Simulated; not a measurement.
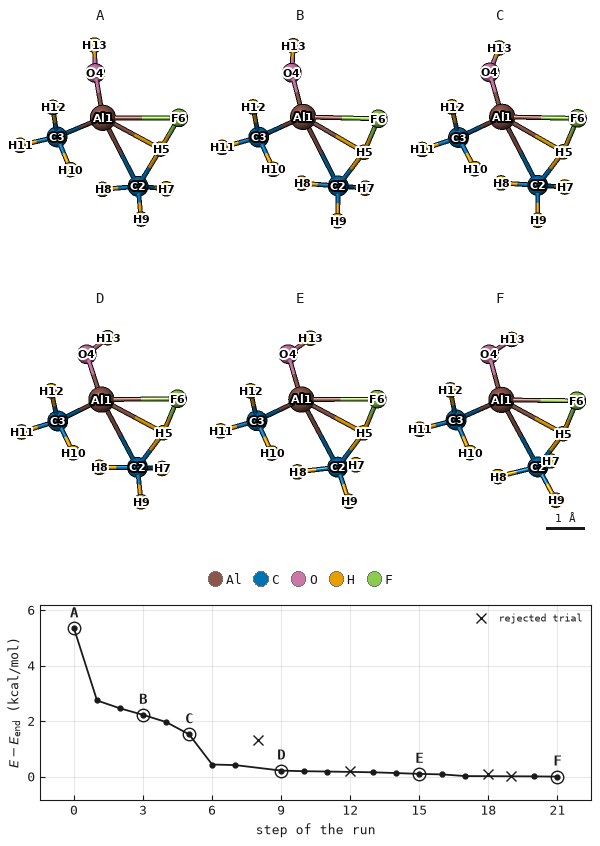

Frames of a constrained relaxation of C₂H₈AlFO, marked on the history of the run. Style: ball-and-stick. Shown from a free direction.

The reaction that was planned forms Al1–F6, C2–H5 and breaks Al1–C2, H5–F6 (atoms numbered from 1 in input order).

The calculation used RKS PBE0-D4/def2-SVP. Settings: held fixed: the distance between atoms 1 (Al) and 6 (F), the distance between atoms 2 (C) and 5 (H), the distance between atoms 1 (Al) and 2 (C), the distance between atoms 5 (H) and 6 (F), counting from 1; force threshold 0.04 eV/Å; at most 150 steps.

> What happens along the run?

The atom that moves furthest after the best rigid fit is H7 (0.58 Å). By element the largest moves are H 0.58 Å, O 0.17 Å, F 0.10 Å, C 0.06 Å, Al 0.06 Å. Some distances before and after: Al1–H5 1.781 → 1.908 Å, Al1–O4 1.638 → 1.695 Å, Al1–C3 1.975 → 1.926 Å, C2–H8 1.096 → 1.110 Å. Among the angles between lasting bonds that change: Al1–O4–H13 172.7° → 127.6°, Al1–C2–H9 116.0° → 131.5°, Al1–C2–H7 129.9° → 115.3°. The energy falls by 5.34 kcal/mol in 17 accepted moves (21 points after the start). The largest force component left free by the constraints goes from 1 to 0.019 eV/Å. The line search rejected the trial steps at points 8, 12, 18, 19 of the run, counted from 0. The forces were under the threshold at step 9 (counted from 0), but the run went on from there. The run took 58 s on 8 threads of Intel Xeon @ 2.50GHz, with other jobs on the host. From step 0 to 3: H8 moves most (0.18 Å), energy −3.11 kcal/mol. From step 3 to 5: H13 moves most (0.17 Å), energy −0.70 kcal/mol. From step 5 to 9: H13 moves most (0.30 Å), energy −1.31 kcal/mol. From step 9 to 15: H8 moves most (0.25 Å), energy −0.12 kcal/mol. From step 15 to 21: H9 moves most (0.23 Å), energy −0.10 kcal/mol.

| step | E − E(0), kcal/mol | largest force component, eV/Å | note |
| --- | --- | --- | --- |
| 0 | 0.00 | 1.0040 |  |
| 1 | -2.59 | 0.4296 |  |
| 2 | -2.88 | 0.1693 |  |
| 3 | -3.11 | 0.1620 |  |
| 4 | -3.37 | 0.9085 |  |
| 5 | -3.82 | 0.5896 |  |
| 6 | -4.90 | 0.2015 |  |
| 7 | -4.92 | 0.1772 |  |
| 8 | -4.02 | 1.8612 | rejected |
| 9 | -5.12 | 0.0203 |  |
| 10 | -5.14 | 0.0873 |  |
| 11 | -5.15 | 0.0595 |  |
| 12 | -5.14 | 0.1302 | rejected |
| 13 | -5.18 | 0.0242 |  |
| 14 | -5.21 | 0.1095 |  |
| 15 | -5.24 | 0.0630 |  |
| 16 | -5.26 | 0.0854 |  |
| 17 | -5.32 | 0.0552 |  |
| 18 | -5.26 | 0.2561 | rejected |
| 19 | -5.31 | 0.0673 | rejected |
| 20 | -5.33 | 0.0125 |  |
| 21 | -5.34 | 0.0187 |  |
